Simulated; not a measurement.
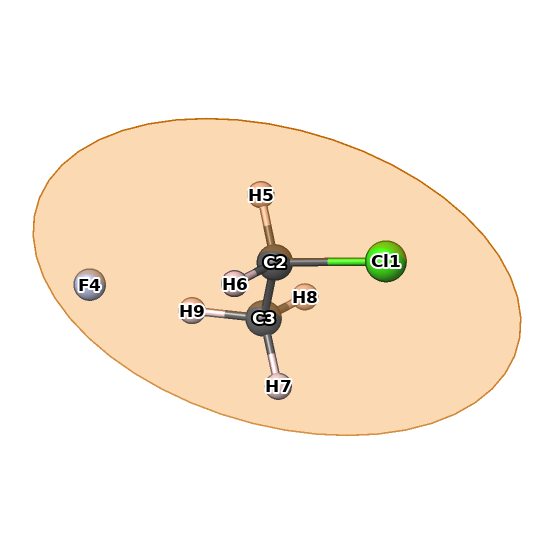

A disc through the centre of mass is drawn in. Depth is shown by fading: the farther an atom, the more it takes the colour of the background. The species has charge −1 and is a spin singlet. The computed structure is the end point of a PBE0-D4/def2-TZVPD optimisation.

Is the plane of the disc a mirror plane of the structure?

Yes. The reflection leaves Cl1, C2, C3, F4, H9 in place and moves H5 ↔ H6; H7 ↔ H8. The point group is Cs.

The PBE0-D4/def2-TZVPD run behind this (9 atoms in its input) needed 41 s (wall time) on 4 threads of Arm Neoverse V1. The host was shared with other jobs. The program was a development build.
